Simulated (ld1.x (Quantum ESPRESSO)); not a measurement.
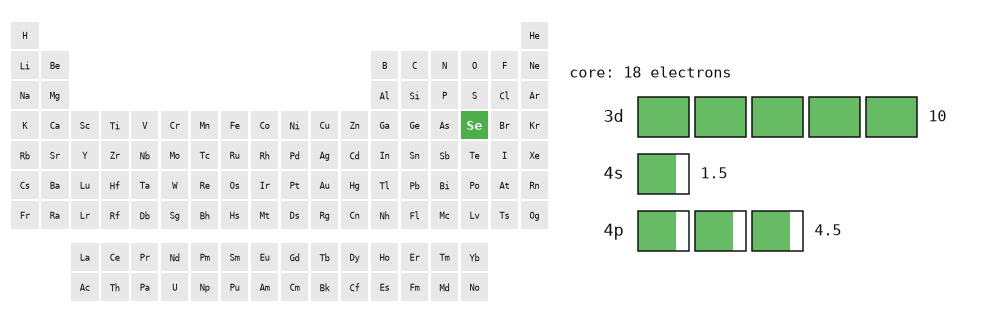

**Figure 1.** Left, the place of selenium in the periodic table; right, the valence shells of the reference configuration: a box for each of the 2l + 1 orbitals, shaded by the share of the shell that is filled, with the electron count at the right.

# Pseudopotential generation: Se (part 1 of 2)

- system: selenium (Se, Z = 34), core [Ar], reference valence 3d10 4s1.5 4p4.5, valence charge 16.
- method: PAW potential, PBE, non-relativistic, made with ld1.x (Quantum ESPRESSO) 7.5

### Input
```
 &input
   title='Se', zed=34., rel=0, dft='PBE', iswitch=3,
   config='[Ar] 3d10 4s1.5 4p4.5',
   nld=3, rlderiv=1.90, eminld=-6.0, emaxld=5.0, deld=0.02
 /
 &inputp
   pseudotype=3, lpaw=.true., tm=.true., lloc=-1, rcloc=0.50,
   nlcc=.true., new_core_ps=.true.,
   which_augfun='PSQ', rmatch_augfun_nc=.true.,
   file_pseudopw='Se.UPF', file_wfcaegen='ae.wfc', file_wfcncgen='nc.wfc', file_beta='beta', file_chi='chi', file_wfcusgen='us.wfc'
 /
6
4S  1  0   1.50   0.00  1.30  1.45  0.0
4S  1  0   0.00   3.50  1.30  1.45  0.0
4P  2  1   4.50   0.00  1.40  1.75  0.0
4P  2  1   0.00  -0.15  1.40  1.75  0.0
3D  3  2  10.00   0.00  0.45  0.55  0.0
3D  3  2   0.00  -3.70  0.45  0.55  0.0
 &test
   configts(1)='3d10 4s1.5 4p4.5'
 /
```

### Input of the test run
```
 &input
   title='Se', zed=34., rel=0, dft='PBE', iswitch=2,
   config='[Ar] 3d10 4s1.5 4p4.5'
 /
 &test
   file_pseudo='Se.UPF', nconf=8,
   configts(1)='3d10 4s1.5 4p4.5',
   configts(2)='3d10 4s2 4p4',
   configts(3)='3d10 4s2 4p3',
   configts(4)='3d10 4s2 4p2',
   configts(5)='3d10 4s0 4p6',
   configts(6)='3d9 4s2 4p4',
   configts(7)='3d10 4s2 4p3.5',
   configts(8)='3d10 4s2 4p0'
 /
```

Hardware: 1 CPU thread, shared host.

Run as:
```bash
ld1.x < Se.in > Se.out
```

### Log
```
     Program LD1 v.7.5
     --------------------------- All-electron run ----------------------------

     Se

     atomic number is 34.00
     dft =PBE   lsd =0 sic =0 latt =0  beta=0.20 tr2=1.0E-14
     Exchange-correlation= PBE
                           (   1   4   3   4   0   0   0)
     mesh =1211 r(mesh) =  99.34906 a.u. xmin = -7.00 dx = 0.01250
     1 Ry =  13.60569312 eV

     n l     nl                  e(Ry)          e(Ha)          e(eV)
     1 0     1S 1( 2.00)      -904.1823      -452.0912    -12302.0273
     2 0     2S 1( 2.00)      -114.8504       -57.4252     -1562.6189
     2 1     2P 1( 6.00)      -103.1349       -51.5674     -1403.2216
     3 0     3S 1( 2.00)       -15.2110        -7.6055      -206.9563
     3 1     3P 1( 6.00)       -11.1830        -5.5915      -152.1519
     3 2     3D 1(10.00)        -4.0587        -2.0294       -55.2216
     4 0     4S 1( 1.50)        -1.2575        -0.6287       -17.1091
     4 1     4P 1( 4.50)        -0.5030        -0.2515        -6.8441

     final scf error:  3.7E-15 reached in  26 iterations

     Etot =   -4801.940733 Ry,   -2400.970367 Ha,  -65333.732014 eV

     Ekin =    4799.021487 Ry,    2399.510744 Ha,   65294.013645 eV
     Encl =  -11482.684672 Ry,   -5741.342336 Ha, -156229.883879 eV
     Eh   =    2055.099737 Ry,    1027.549868 Ha,   27961.056354 eV
     Exc  =    -173.377285 Ry,     -86.688642 Ha,   -2358.918133 eV

     normalization and overlap integrals

     s(1S/1S) =  1.000000  <r> =   0.0450  <r2> =    0.0027  r(max) =   0.0298
     s(2S/2S) =  1.000000  <r> =   0.2000  <r2> =    0.0471  r(max) =   0.1672
     s(2P/2P) =  1.000000  <r> =   0.1728  <r2> =    0.0365  r(max) =   0.1335
     s(3S/3S) =  1.000000  <r> =   0.5850  <r2> =    0.3938  r(max) =   0.5149
     s(3P/3P) =  1.000000  <r> =   0.5942  <r2> =    0.4140  r(max) =   0.5021
     s(3D/3D) =  1.000000  <r> =   0.6274  <r2> =    0.4918  r(max) =   0.4544
     s(4S/4S) =  1.000000  <r> =   1.8195  <r2> =    3.8039  r(max) =   1.5275
     s(4P/4P) =  1.000000  <r> =   2.2840  <r2> =    6.1594  r(max) =   1.8196

     ------------------------ End of All-electron run ------------------------

     --------------------- Generating PAW atomic setup --------------------

      Generating local potential from pseudized AE potential:
      Matching radius rcloc =   0.5000

      Local pseudo, rcloc= 0.496 Estimated cut-off energy=    98.35 Ry

      Computing core charge for nlcc:

       r > 0.27 : true rho core
      Core charge pseudized with two Bessel functions
      Integrated core pseudo-charge :  15.40
      Wfc-us  4S rcutus= 1.453  Estimated cut-off energy=    20.58 Ry
      Wfc-us  4S rcutus= 1.453  Estimated cut-off energy=    28.76 Ry
      Wfc-us  4P rcutus= 1.731  Estimated cut-off energy=    24.77 Ry
      Wfc-us  4P rcutus= 1.731  Estimated cut-off energy=    25.31 Ry
      Wfc-us  3D rcutus= 0.548  Estimated cut-off energy=   374.51 Ry
      Wfc-us  3D rcutus= 0.548  Estimated cut-off energy=   375.46 Ry

     Required augmentation: PSQ   radius:    1.750000

     Q pseudized with Bessel functions
     Expected ecutrho=    1731.1310 due to l1=  2   l2=  2

     Estimated PAW energy = -399.779406 Ryd

     The PAW screened D coefficients
     2.06637     2.56527     0.00000     0.00000     0.00000     0.00000
     2.56527     3.21983     0.00000     0.00000     0.00000     0.00000
     0.00000     0.00000     1.01546     0.95080     0.00000     0.00000
     0.00000     0.00000     0.95080     0.89048     0.00000     0.00000
     0.00000     0.00000     0.00000     0.00000    -3.30531    -2.39307
     0.00000     0.00000     0.00000     0.00000    -2.39307    -1.73280

     The PAW descreened D coefficients (US)
     3.49391     2.76168     0.00000     0.00000     0.00000     0.00000
     2.76168     2.01571     0.00000     0.00000     0.00000     0.00000
     0.00000     0.00000     1.47261     1.33109     0.00000     0.00000
     0.00000     0.00000     1.33109     1.20204     0.00000     0.00000
     0.00000     0.00000     0.00000     0.00000     3.96383     2.90729
     0.00000     0.00000     0.00000     0.00000     2.90729     2.13193

     ------------------- End of pseudopotential generation -------------------

     --------------------------- All-electron run ----------------------------

     Se

     atomic number is 34.00
     dft = SLA  PW   PBX  PBC   lsd =0 sic =0 latt =0  beta=0.20 tr2=1.0E-14
     Exchange-correlation=  SLA  PW   PBX  PBC
                           (   1   4   3   4   0   0   0)
     mesh =1211 r(mesh) =  99.34906 a.u. xmin = -7.00 dx = 0.01250
     1 Ry =  13.60569312 eV

     n l     nl                  e(Ry)          e(Ha)          e(eV)
     1 0     1S 1( 2.00)      -904.1823      -452.0912    -12302.0273
     2 0     2S 1( 2.00)      -114.8504       -57.4252     -1562.6189
     2 1     2P 1( 6.00)      -103.1349       -51.5674     -1403.2216
     3 0     3S 1( 2.00)       -15.2110        -7.6055      -206.9563
     3 1     3P 1( 6.00)       -11.1830        -5.5915      -152.1519
     3 2     3D 1(10.00)        -4.0587        -2.0294       -55.2216
     4 0     4S 1( 1.50)        -1.2575        -0.6287       -17.1091
     4 1     4P 1( 4.50)        -0.5030        -0.2515        -6.8441

     final scf error:  3.7E-15 reached in  26 iterations

     Etot =   -4801.940733 Ry,   -2400.970367 Ha,  -65333.732014 eV

     Ekin =    4799.021487 Ry,    2399.510744 Ha,   65294.013645 eV
     Encl =  -11482.684672 Ry,   -5741.342336 Ha, -156229.883879 eV
     Eh   =    2055.099737 Ry,    1027.549868 Ha,   27961.056354 eV
     Exc  =    -173.377285 Ry,     -86.688642 Ha,   -2358.918133 eV

     normalization and overlap integrals

     s(1S/1S) =  1.000000  <r> =   0.0450  <r2> =    0.0027  r(max) =   0.0298
     s(2S/2S) =  1.000000  <r> =   0.2000  <r2> =    0.0471  r(max) =   0.1672
     s(2P/2P) =  1.000000  <r> =   0.1728  <r2> =    0.0365  r(max) =   0.1335
     s(3S/3S) =  1.000000  <r> =   0.5850  <r2> =    0.3938  r(max) =   0.5149
     s(3P/3P) =  1.000000  <r> =   0.5942  <r2> =    0.4140  r(max) =   0.5021
     s(3D/3D) =  1.000000  <r> =   0.6274  <r2> =    0.4918  r(max) =   0.4544
     s(4S/4S) =  1.000000  <r> =   1.8195  <r2> =    3.8039  r(max) =   1.5275
     s(4P/4P) =  1.000000  <r> =   2.2840  <r2> =    6.1594  r(max) =   1.8196

     ------------------------ End of All-electron run ------------------------

     Computing logarithmic derivative in   1.90106
     Computing logarithmic derivative in   1.90106
     Computing the partial wave expansion
     R is outside the sphere for l=    0 j= 0.00
     R is outside the sphere for l=    0 j= 0.00
     R is outside the sphere for l=    1 j= 0.00
     R is outside the sphere for l=    1 j= 0.00
     R is outside the sphere for l=    2 j= 0.00
     R is outside the sphere for l=    2 j= 0.00

     ---------------------- Testing the pseudopotential ----------------------

     Se

     atomic number is 34.00   valence charge is 16.00
     dft = SLA  PW   PBX  PBC   lsd =0 sic =0 latt =0  beta=0.20 tr2=1.0E-14
     mesh =1211 r(mesh) =  99.34906 xmin = -7.00 dx = 0.01250

     n l     nl             e AE (Ry)        e PS (Ry)    De AE-PS (Ry)
     3 2     3D   1(10.00)       -4.05871       -4.06540        0.00669  !
     1 0     4S   1( 1.50)       -1.25750       -1.25849        0.00099
     2 1     4P   1( 4.50)       -0.50303       -0.50335        0.00032

     eps = 9.9E-15  iter = 19

     Etot =   -4801.940733 Ry,   -2400.970367 Ha,  -65333.732014 eV
     Etotps =  -399.802484 Ry,    -199.901242 Ha,   -5439.589912 eV

     Ekin =     416.697328 Ry,     208.348664 Ha,    5669.455967 eV
     Encl =    -871.362818 Ry,    -435.681409 Ha,  -11855.495104 eV
     Ehrt =     228.220693 Ry,     114.110347 Ha,    3105.100717 eV
     Ecxc =    -173.357687 Ry,     -86.678844 Ha,   -2358.651491 eV
     (Ecc =     -75.864963 Ry,     -37.932481 Ha,   -1032.195401 eV)

     ---------------------- End of pseudopotential test ----------------------
```

### Output of the test run (extracts)
```
     ---------------------- Testing the pseudopotential ----------------------

     Se

     atomic number is 34.00   valence charge is 16.00
     dft =SLA  PW   PBX  PBC   lsd =0 sic =0 latt =0  beta=0.20 tr2=1.0E-14
     mesh =1211 r(mesh) =  99.34906 xmin = -7.00 dx = 0.01250

     n l     nl             e AE (Ry)        e PS (Ry)    De AE-PS (Ry)
     3 2     3D   1(10.00)       -4.05871       -4.06540        0.00669  !
     1 0     4S   1( 1.50)       -1.25750       -1.25849        0.00099
     2 1     4P   1( 4.50)       -0.50303       -0.50335        0.00032

     eps = 9.9E-15  iter = 19

     Etot =   -4801.940733 Ry,   -2400.970367 Ha,  -65333.732014 eV
     Etotps =  -399.802484 Ry,    -199.901242 Ha,   -5439.589912 eV

     Ekin =     416.697328 Ry,     208.348664 Ha,    5669.455967 eV
     Encl =    -871.362818 Ry,    -435.681409 Ha,  -11855.495104 eV
     Ehrt =     228.220693 Ry,     114.110347 Ha,    3105.100717 eV
     Ecxc =    -173.357687 Ry,     -86.678844 Ha,   -2358.651491 eV
     (Ecc =     -75.864963 Ry,     -37.932481 Ha,   -1032.195401 eV)

     ---------------------- End of pseudopotential test ----------------------

     ---------------------- Testing the pseudopotential ----------------------

     Se

     atomic number is 34.00   valence charge is 16.00
     dft =SLA  PW   PBX  PBC   lsd =0 sic =0 latt =0  beta=0.20 tr2=1.0E-14
     mesh =1211 r(mesh) =  99.34906 xmin = -7.00 dx = 0.01250

     n l     nl             e AE (Ry)        e PS (Ry)    De AE-PS (Ry)
     3 2     3D   1(10.00)       -4.00335       -4.01054        0.00719  !
     1 0     4S   1( 2.00)       -1.22889       -1.22992        0.00103
     2 1     4P   1( 4.00)       -0.48124       -0.48154        0.00030

     eps = 8.2E-15  iter = 20

     Etot =   -4802.316274 Ry,   -2401.158137 Ha,  -65338.841499 eV
     Etotps =  -400.178298 Ry,    -200.089149 Ha,   -5444.703116 eV
     dEtot_ae =      -0.375540 Ry
     dEtot_ps =      -0.375814 Ry,   Delta E=       0.000273 Ry

     Ekin =     416.947206 Ry,     208.473603 Ha,    5672.855732 eV
     Encl =    -872.640741 Ry,    -436.320371 Ha,  -11872.882130 eV
     Ehrt =     228.925272 Ry,     114.462636 Ha,    3114.686999 eV
     Ecxc =    -173.410035 Ry,     -86.705017 Ha,   -2359.363718 eV
     (Ecc =     -75.864963 Ry,     -37.932481 Ha,   -1032.195401 eV)

     ---------------------- End of pseudopotential test ----------------------

     ---------------------- Testing the pseudopotential ----------------------

     Se

     atomic number is 34.00   valence charge is 16.00
     dft =SLA  PW   PBX  PBC   lsd =0 sic =0 latt =0  beta=0.20 tr2=1.0E-14
     mesh =1211 r(mesh) =  99.34906 xmin = -7.00 dx = 0.01250

     n l     nl             e AE (Ry)        e PS (Ry)    De AE-PS (Ry)
     3 2     3D   1(10.00)       -4.77220       -4.78011        0.00791  !
     1 0     4S   1( 2.00)       -1.92790       -1.92927        0.00137
     2 1     4P   1( 3.00)       -1.13355       -1.13413        0.00058

     eps = 2.5E-15  iter = 20

     Etot =   -4801.517008 Ry,   -2400.758504 Ha,  -65327.966934 eV
     Etotps =  -399.378596 Ry,    -199.689298 Ha,   -5433.822615 eV
     dEtot_ae =       0.423726 Ry
     dEtot_ps =       0.423888 Ry,   Delta E=      -0.000163 Ry

     Ekin =     416.119562 Ry,     208.059781 Ha,    5661.595064 eV
     Encl =    -860.053603 Ry,    -430.026802 Ha,  -11701.625394 eV
     Ehrt =     217.374772 Ry,     108.687386 Ha,    2957.534441 eV
     Ecxc =    -172.819327 Ry,     -86.409663 Ha,   -2351.326726 eV
     (Ecc =     -75.864963 Ry,     -37.932481 Ha,   -1032.195401 eV)

     ---------------------- End of pseudopotential test ----------------------

     ---------------------- Testing the pseudopotential ----------------------

     Se

     atomic number is 34.00   valence charge is 16.00
     dft =SLA  PW   PBX  PBC   lsd =0 sic =0 latt =0  beta=0.20 tr2=1.0E-14
     mesh =1211 r(mesh) =  99.34906 xmin = -7.00 dx = 0.01250

     n l     nl             e AE (Ry)        e PS (Ry)    De AE-PS (Ry)
     3 2     3D   1(10.00)       -5.66643       -5.67572        0.00930  !
     1 0     4S   1( 2.00)       -2.71358       -2.71533        0.00176
     2 1     4P   1( 2.00)       -1.87012       -1.87100        0.00088

     eps = 3.2E-15  iter = 14

     Etot =   -4800.021249 Ry,   -2400.010624 Ha,  -65307.616096 eV
     Etotps =  -397.882101 Ry,    -198.941050 Ha,   -5413.461762 eV
     dEtot_ae =       1.919485 Ry
     dEtot_ps =       1.920384 Ry,   Delta E=      -0.000899 Ry

     Ekin =     414.498915 Ry,     207.249458 Ha,    5639.545043 eV
     Encl =    -845.053812 Ry,    -422.526906 Ha,  -11497.542833 eV
     Ehrt =     204.803079 Ry,     102.401539 Ha,    2786.487838 eV
     Ecxc =    -172.130283 Ry,     -86.065142 Ha,   -2341.951811 eV
     (Ecc =     -75.864963 Ry,     -37.932481 Ha,   -1032.195401 eV)

     ---------------------- End of pseudopotential test ----------------------
```

(Continued in part 2.) Outcome of the run: generated, with a ghost state; the Bessel test doesn't meet the 3d level.

Timing: the calculation behind this took 1.5 s on one thread (processor not recorded).
